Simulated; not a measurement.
## Run report: Sc₂Ge₃Pt, band-structure calculation (part 1 of 2)

The run: band-structure calculation of Sc₂Ge₃Pt (12 atoms in the cell). Method and program: DFT with PBE, PAW plane waves, no spin polarisation.

The structure is a generated one, with these elements put on the sites of a known structure type; it need not be a known phase. Figures and captions count atoms from 1; the log counts them from 0 in places.

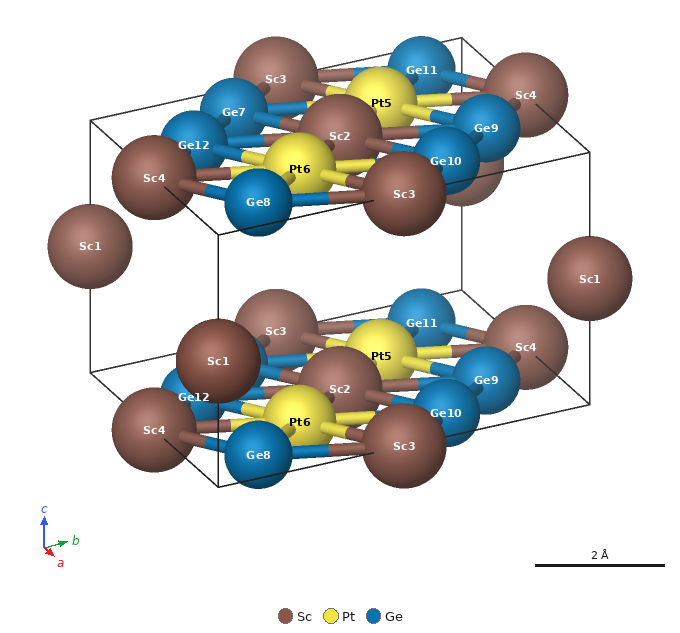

Figure 1. The structure as given in the input (ball-and-stick view of the cell of the calculation, seen slightly off an axis; atoms are numbered from 1 in the order of the input).

## Input
```yaml
crystal:
  lattice:
    - [8.07871, 0.0, 0.0]
    - [-4.039355, 6.996371, 0.0]
    - [0.0, 0.0, 4.032473]
  atoms:
    - { symbol: Sc, position: [0.0, 0.0, 0.5] }
    - { symbol: Sc, position: [0.5, 0.5, 0.0] }
    - { symbol: Sc, position: [0.0, 0.5, 0.0] }
    - { symbol: Sc, position: [0.5, 0.0, 0.0] }
    - { symbol: Pt, position: [0.3333, 0.6667, 0.0] }
    - { symbol: Pt, position: [0.6666, 0.3333, 0.0] }
    - { symbol: Ge, position: [0.165, 0.33, 0.0] }
    - { symbol: Ge, position: [0.835, 0.165, 0.0] }
    - { symbol: Ge, position: [0.67, 0.835, 0.0] }
    - { symbol: Ge, position: [0.835, 0.67, 0.0] }
    - { symbol: Ge, position: [0.165, 0.835, 0.0] }
    - { symbol: Ge, position: [0.33, 0.165, 0.0] }
  symmetry: { tolerance: 0.0003 }
kpoints:
  mp_grid: { grid: [5, 5, 8], shift: [0, 0, 0] }
  band_path:
    path:
      - [0.0, 0.0, 0.0]
      - [0.49999992, 1.0e-07, 0.0]
      - [0.33333328, 0.33333349, 0.0]
      - [0.0, 0.0, 0.0]
      - [0.0, 0.0, 0.5]
      - [0.49999992, 1.0e-07, 0.5]
      - [0.33333328, 0.33333349, 0.5]
      - [0.0, 0.0, 0.5]
      - [0.49999992, 1.0e-07, 0.5]
      - [0.49999992, 1.0e-07, 0.0]
      - [0.33333328, 0.33333349, 0.5]
    npoints: 7
magnetization:
  spin_polarized: false
scf:
  occupations: { method: gaussian, width: 0.0793 }
  lower_state_search: "off"
  max_iter: 200
hamiltonian:
  pseudopotentials: { kind: paw }
  xc: pbe
basis:
  ecutwfc: 420
  fft_grid_basis: typed
output:
  forces: true
  stress: true
  eigenvalues: true
  bader: true
  populations: true
  elf: true
  write_potential: true
  volumetric_format: npy
  dos:
    e_range: [-12, 8]
    de: 0.05
    projected: { site_lists: { Ge: [Ge], Pt: [Pt], Sc: [Sc] } }
  write_density: true
checkpoint:
  read: saved_state
```

Launched with:
```bash
dft run input.yaml --threads 1 --pin off --max-ram 2560MiB --backend cpu --events-out ev --progress --plain --runs-dir out
```

## Log
```
Warning: the atoms were moved onto the symmetric positions of the space group found under crystal.symmetry.tolerance 3.0e-4 (fractional; no operation is sought that the atoms, as they stand in a round, miss by more than twice it, and no atom is moved by as much as it), and the run uses the moved positions. Before a round's move an operation carried an atom to 7.41e-4 Å from where it should land, the largest such distance. Atom 4 (counting from 0) moved farthest, by 4.66e-4 Å; the longest move in fractions of the cell, of whichever atom, is 0.24 of the tolerance, in 1 round. To run the atoms as typed, lower crystal.symmetry.tolerance until the operations that they miss are no longer found, or set crystal.symmetry.detect: false (a key that needs symmetry detection or time reversal refuses this as the deck is read). The positions used, in the order of the run's atom list: position: [3.8624702394796095e-19, 0.0, 0.5]; position: [0.5, 0.5, 0.0]; position: [3.8624702394796095e-19, 0.5, 0.0]; position: [0.5, 0.0, 0.0]; position: [0.3333333333333333, 0.6666666666666666, 0.0]; position: [0.6666666666666667, 0.3333333333333333, 0.0]; position: [0.165, 0.33, 0.0]; position: [0.835, 0.165, 0.0]; position: [0.6699999999999999, 0.835, 0.0]; position: [0.835, 0.67, 0.0]; position: [0.165, 0.835, 0.0]; position: [0.33, 0.165, 0.0]; The lattice was moved too: crystal.lattice misses the space group found at crystal.symmetry.tolerance 3.0e-4 in a digit that the deck types, which is why this is a warning: making the lattice exact moves one of its numbers by a whole unit of that number's last typed decimal, or more. The operation that it misses by the most changes a squared length by the fraction 7.20e-7. The run uses the lattice that is a stretch of the typed one, with no rotation, onto the one that keeps every operation to a double's rounding (on a very oblique basis the stretch itself rounds by more); the deck's lattice vector that moved farthest moved by 1.68e-6 Å. To run the lattice as typed, set crystal.symmetry.tolerance under 7.20e-7, the least fraction by which an operation that the lattice misses changes a squared length (the same key also sets how far an atom may lie from its image, so lowering it can lose operations that the atoms keep only within it), or set crystal.symmetry.detect: false, as for the atoms. crystal.lattice made exact, in Å and degrees: [[8.078711680200666, 0.0, 0.0], [-4.039355840100333, 6.996369544903842, 0.0], [0.0, 0.0, 4.032473]]. Pasted over the deck's crystal.lattice, beside positions in fractional coordinates, it runs the same cell (given as lengths and angles, that cell in the form's own orientation, a rigid turn of the misfit's size from the one run here, for which a checkpoint.post_process_only pass over this run's state can be refused: where this run relaxes nothing, give such a pass this deck's own crystal.lattice, as typed; behind a relaxation, as crystal.lattice, the state's own cell, identity.cell in its checkpoint.json), and a matrix so pasted ends this notice, except on a very skew basis of the lattice, where the rounding of the pasted numbers themselves can read as a misfit: the cell is then moved again, and that move is told again. The lattice as run is in this notice's lattice.as_run_ang field (Run.prep()["deck_notices"] in Python, the deck_notice line of an events file, deck_notices of dft run --dry-run=json, or deck_notices in record.json in the deck's checkpoint.write directory).
Warning: checkpoint.read: basis.xc_grid differs: saved 1, current 2 (points along each axis for each point of the dense box; where the key is left out runs that use forces, runs that use the stress, dielectric runs by a finite field, finite-displacement phonons, runs of phonons.displacement_patterns under a GGA or a meta-GGA, phonons by method: dfpt, dielectric runs by the response, runs on support functions, runs on PAW files under a meta-GGA or a hybrid on one, runs at kind: all_electron or under a hybrid on a GGA, runs under a text's formulas of a gradient, and runs on PAW files that evaluate rPW86 or Becke's exchange or LYP's correlation can take a finer level, which can go by the root key accuracy; a number is taken as typed: the saved number, typed, holds this deck to the state's level, where the deck is accepted there); the SCF iterates at this deck's level from the saved density; a trajectory continued from that state goes on on another energy surface; basis.xc_grid: 1, typed and accepted, keeps it on the saved one
Engine: dft, x86_64-unknown-linux-gnu
Pseudopotentials: kind: paw
Pseudopotential: Sc, paw, valence charge 11, recommended cutoff 420 eV (normal), Sc.paw
Pseudopotential: Pt, paw, valence charge 18, recommended cutoff 420 eV (normal), Pt.paw
Pseudopotential: Ge, paw, valence charge 14, recommended cutoff 420 eV (normal), Ge.paw
Functional definition: PBE
  parameter kappa = 0.804
  parameter beta = 0.06672455060314922
  exchange = pbe_x(kappa = kappa, mu = beta*pi^2/3)
  correlation = pbe_c(beta = beta)
Crystal: 12 atoms, lattice volume = 227.922 Å³
Basis set: ecut = 420 eV, 4483 PW (Γ), exchange–correlation on 108×108×54 points (8 copies of the dense FFT grid, shifted against one another)
Bands: 99, of which v1, the nominal top of the filled ones, is band 82 counted from 1 (81 counted from 0)
Symmetry: 24 space group operations
Space group: P6/mmm (ITA 191), of the structure as read, at distance tolerance 1.8e-3 Å
k-points: 25 of 200
Non-local potential: Sc, projectors of the file, l = 0: 3, l = 1: 2, l = 2: 3, l = 3: 1
Non-local potential: Pt, projectors of the file, l = 0: 3, l = 1: 2, l = 2: 2, l = 3: 1
Non-local potential: Ge, projectors of the file, l = 0: 2, l = 1: 2, l = 2: 3, l = 3: 1
PAW form: soft (Blöchl's): semilocal exchange-correlation on the pseudo side does not see the compensation charge
PAW one-centre angular grid: Sc, 590 points (default); XC on 64 Gauss nodes
PAW one-centre angular grid: Pt, 590 points (default); XC on 64 Gauss nodes
PAW one-centre angular grid: Ge, 590 points (default); XC on 64 Gauss nodes
Initial density: read from a saved state, or passed on in memory by an earlier SCF of this step, an earlier step, the calling program or the single point that the run made first
Initial wavefunctions: pseudopotential atomic-orbital guess
Functional: x = pbe(κ = 0.804, μ = 0.2195149727645171), c = pbe(β = 0.06672455060314922)
iter 1 solved again at ethr=2.31e-5 eV; its pass at ethr=3.10e-3 eV (dr2=3.79e-2 eV) is discarded
SCF iter   1: F=—  HF=-59348.393072 eV  |F-HF|=—  |Δ(HF+E_count)|=         —  Δρ=2.78e-3  dr2=3.34e-2  ethr=2.31e-5  ⟨swp⟩=2.2  Hψ=11607  notcnv=0
preconditioner: auto → LDOS  [metal: Δε(μ)=0.012 eV  Ē_g=19.406 eV  σ=0.079 eV  W_gap=0.09  n_scr=68 (ndim 8)  ℏωp=29.1 eV  f_vac=0.056  D(μ)=6.72/eV (n_scr^D=44)  β→1.0]
SCF iter   2: F=—  HF=-59348.389604 eV  |F-HF|=—  |Δ(HF+E_count)|=   3.47e-3  Δρ=1.33e-3  dr2=4.13e-3  ethr=2.04e-5  ⟨swp⟩=2.0  Hψ=4308  notcnv=0
SCF iter   3: F=—  HF=-59348.388628 eV  |F-HF|=—  |Δ(HF+E_count)|=   9.76e-4  Δρ=3.52e-4  dr2=9.36e-4  ethr=2.52e-6  ⟨swp⟩=2.0  Hψ=4312  notcnv=0
SCF iter   4: F=—  HF=-59348.388548 eV  |F-HF|=—  |Δ(HF+E_count)|=   7.98e-5  Δρ=1.34e-4  dr2=7.33e-5  ethr=5.71e-7  ⟨swp⟩=2.0  Hψ=2971  notcnv=0
SCF iter   5: F=—  HF=-59348.388824 eV  |F-HF|=—  |Δ(HF+E_count)|=   2.76e-4  Δρ=2.91e-5  dr2=2.58e-6  ethr=4.47e-8  ⟨swp⟩=2.0  Hψ=3172  notcnv=0
SCF iter   6: F=—  HF=-59348.388825 eV  |F-HF|=—  |Δ(HF+E_count)|=   3.35e-7  Δρ=1.16e-5  dr2=4.12e-7  ethr=1.57e-9  ⟨swp⟩=2.0  Hψ=4394  notcnv=0
SCF iter   7: F=-59348.388825 eV  HF=-59348.388825 eV  |F-HF|=8.21e-9  |Δ(HF+E_count)|=   7.81e-8  Δρ=2.83e-6  dr2=1.85e-8  ethr=6.10e-11  ⟨swp⟩=9.0  Hψ=15536  notcnv=0
SCF 1 converged in 7 iterations: F = -59348.388825 eV  dr2 = 1.85e-8
  greatest PAW one-centre occupation: 1.000 electrons in one spin orbital (limit 2), on the Pt atom at site 5 (counted from 0), in its partial waves of l = 0
NSCF: frozen V_eff on 71 k-points
SCF converged after 7 iterations
Free energy (F): -59348.388825 eV
Harris-Foulkes:  -59348.388825 eV  (|F-HF|=8.21e-9)
Internal energy: -59348.366458 eV  (E = F + TS)
E sigma→0 (E₀):  -59348.377641 eV
Entropy (-TS):   -0.022367 eV (-1.864 meV/atom)
Fermi energy:    12.890284 eV
--- Per-component energies (eV) ---
  E_band       = -1780.865019
  E_kinetic    = 3084.084202
  E_local      = -24224.308608  (includes V_loc(G=0)·N_el)
  E_nonlocal   = 3264.017961
  E_hartree    = 10291.018312
  E_xc         = -1427.712111
  E_vxc        = -1554.457926  (∫ρ·V_xc dr)
  E_paw        = -34858.429861  (= ΣΔE_a)
  E_vpaw       = -2932.251298  (= ΣTr[D̂ρ^β])
  E_aug_tail   = 0.002045  (compensation charges beyond the density's cutoff)
  E_ewald      = -15477.038398
  E_smearing   = -0.022367  (= −TS)
  E_closure    = 0.000000  (closes the sum)
  Σ components = -59348.388825   (vs F -59348.388825, Δ=0.00e0)
--- Forces (eV/Å), atoms counted from 1 ---
  atom   1  Sc     0.00000000     0.00000000     0.00000000
  atom   2  Sc    -0.00000000     0.00000000     0.00000000
  atom   3  Sc    -0.00000000    -0.00000000     0.00000000
  atom   4  Sc     0.00000000    -0.00000000     0.00000000
  atom   5  Pt    -0.00000000     0.00000000     0.00000000
  atom   6  Pt     0.00000000    -0.00000000     0.00000000
  atom   7  Ge     0.00000000    -4.01843550     0.00000000
  atom   8  Ge     3.48006723    -2.00921775     0.00000000
  atom   9  Ge     3.48006723     2.00921775     0.00000000
  atom  10  Ge     0.00000000     4.01843550     0.00000000
  atom  11  Ge    -3.48006723     2.00921775     0.00000000
  atom  12  Ge    -3.48006723    -2.00921775     0.00000000
  max |Σ_I F_I| component: 8.88e-16 eV/Å
--- Stress (GPa, compression-positive) ---
       68.697642       0.000000      -0.000000
       -0.000000      68.697642       0.000000
       -0.000000       0.000000       1.212756
  P = ⅓ Tr σ = 46.2027 GPa (462.027 kbar)
--- Band table (eV; the first three rows and the last of 25) ---
```

The run behind this (12 atoms in its input) needed 2.8 min (wall time) on one thread (processor not recorded). The program was a development build.
